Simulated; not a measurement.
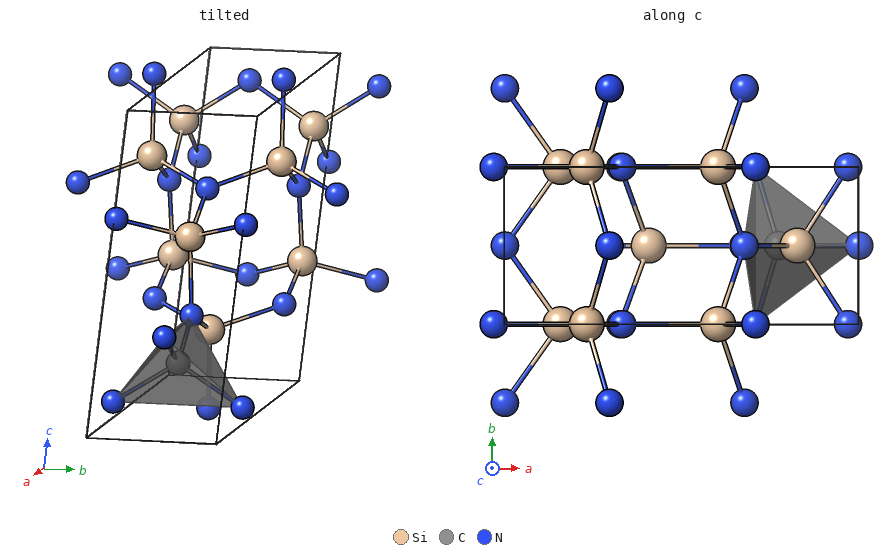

A polyhedral picture of a crystal structure, seen slightly off an axis and along the c axis. Atoms at the boundary of the conventional unit cell (the box) are drawn once for each face, edge or corner they touch. A few atoms beyond the faces are included.

Si$_{5}$CN$_{8}$, space group Pm (No. 6), a = 7.395 Å, b = 2.851 Å, c = 7.424 Å, α = 90.00°, β = 119.68°, γ = 90.00°. Its origin is a structure type filled with these elements by a generator (whether the compound takes this form wasn't checked). Earlier steps of the study may have refined or changed the cell and positions. An electronic-structure calculation with the program was run on it.

This one geometry was computed with an electronic-structure code (DFT, plane waves, PAW) at four levels of theory: HSE06, PBE0, PBE and r2SCAN. It was relaxed beforehand with r2SCAN.

Q: Which level gives the highest pressure at this volume, and what does that say about its equilibrium volume?

A: Highest: PBE (5.6 GPa), which points to the largest equilibrium volume. Lowest, with the smallest volume: HSE06 (-1.4 GPa) and PBE0 (-1.6 GPa). Levels within 0.5 GPa of each other can't be told apart.

Q: How does the band gap change with the level of theory?

A: PBE: a gap of 1.99 eV, indirect; r2SCAN: a gap of 2.33 eV, indirect; HSE06: a gap of 3.44 eV, indirect; PBE0: a gap of 4.20 eV, indirect.

Q: Collect the results in a table.

A:
| level | cutoff (eV) | k-mesh of the run's cell | gap (eV) | pressure (GPa) |
| --- | --- | --- | --- | --- |
| HSE06 | 420 | 2×6×2 | 3.44 | -1.4 |
| PBE0 | 420 | 2×6×2 | 4.20 | -1.6 |
| PBE | 420 | 4×10×4 | 1.99 | 5.6 |
| r2SCAN | 500 | 4×10×4 | 2.33 | 0.0 |

Gaps are taken on the k-mesh, the band path or extra points of each run.

Wall times with 14 atoms in the input: r2SCAN single point, 11 s; PBE band structure, 20 s; HSE06 single point, 51 s; PBE0 single point, 92 s. They ran on one NVIDIA H100 GPU, with 2 threads of AMD EPYC 7R13 (Zen 3). Each time covers all that its run computed. The hosts were shared with other jobs. The program was a development build.
